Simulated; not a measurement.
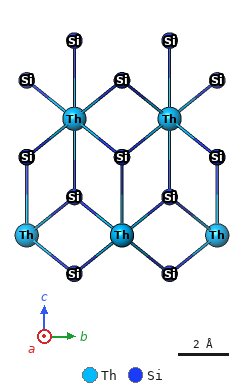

A crystal of ThSi$_{2}$ (built on the MoSi2 type) (coarse preliminary run), before the relaxation. The picture is a ball-and-stick view of the atoms within 5.8 Å of the atom that moves most (axes of the conventional cell (2 times the calculation's cell)), seen along the a axis. Lengths and directions refer to the drawn axes.

These are results of DFT PBEsol, scalar-relativistic, plane waves, PAW, not measurements.

Input
```yaml
crystal:
  lattice:
    - [-1.9223440451, 1.9223440451, 4.7050185867]
    - [1.9223440451, -1.9223440451, 4.7050185867]
    - [1.9223440451, 1.9223440451, -4.7050185867]
  atoms:
    - { symbol: Th, position: [0.0, 0.0, 0.0] }
    - { symbol: Si, position: [0.3353, 0.3353, 0.0] }
    - { symbol: Si, position: [0.6647, 0.6647, 0.0] }
basis:
  ecutwfc: 420
  ecutrho_ratio: 4
kpoints:
  mp_grid: { grid: [8, 8, 8] }
hamiltonian:
  xc: pbesol
scf:
  occupations: { method: gaussian, width: 0.05 }
output:
  forces: true
  stress: true
  eigenvalues: true
relax:
  f_tol: 0.04
  max_steps: 40
  cell: { stress_tol: 0.4, fix: [volume] }
```

Q: What does the optimiser find from here?

A: After 6 accepted moves (7 points after the start) the energy has fallen by 224 meV per atom. Largest force component: 0.53 eV/Å at the start, 0.0029 eV/Å at the end. Pressure: −7.19 GPa at the start and −11.87 GPa at the end. At 1 point the geometry stayed and the basis and grid were re-selected for the new cell (energy shift of 1.2 meV per atom at most each time). The largest moves relative to the cell, 0.44 Å, are those of Si2 and Si3. Si2 goes along −c. Th stays in place. The drawn cell changes at constant volume: a = b 3.845 → 3.620 Å (−5.8 %), c 9.410 → 10.614 Å (+12.8 %). Some distances before and after: Si2–Si3 3.100 → 4.367 Å, Si2–Si3 (another image) 3.157 → 2.727 Å, Th1–Si2 3.129 → 3.365 Å, Th1–Si2 (another image) 3.155 → 3.124 Å. Among the angles between lasting bonds that change: Th1–Si2–Th1 120.6° → 99.1°, Th1–Si2–Th1 119.7° → 130.5°, Th1–Si2–Th1 75.8° → 65.1°. The space group stays I4/mmm (No. 139).

Step by step:

| step | E − E(0), meV/atom | largest force component, eV/Å | pressure, GPa | note |
| --- | --- | --- | --- | --- |
| 0 | 0.00 | 0.5340 | -7.19 |  |
| 1 | -28.37 | 0.2930 | -7.67 |  |
| 2 | -86.40 | 0.3900 | -7.53 |  |
| 3 | -178.93 | 0.3319 | -9.36 |  |
| 4 | -214.44 | 0.3083 | -11.62 |  |
| 5 | -222.78 | 0.0684 | -11.89 |  |
| 6 | -223.26 | 0.0018 | -11.95 |  |
| 7 | -224.46 | 0.0029 | -11.87 | same geometry, new basis |

Final geometry:

```xyz
3
Lattice="-1.8100 1.8100 5.3072 1.8100 -1.8100 5.3072 1.8100 1.8100 -5.3072" Properties=species:S:1:pos:R:3 pbc="T T T"
Th    0.0000    0.0000    0.0000
Si    0.0000    0.0000    3.1237
Si    1.8100    1.8100    2.1835
```

After the run, drawn alike:

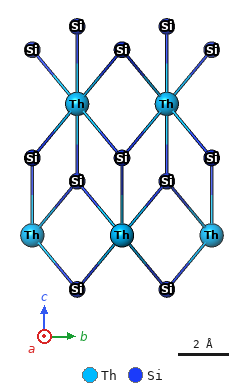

Run time: the PBEsol fixed-volume relaxation behind this (3 atoms in its input) took 19 s on 4 threads (processor not recorded). The program was a development build.
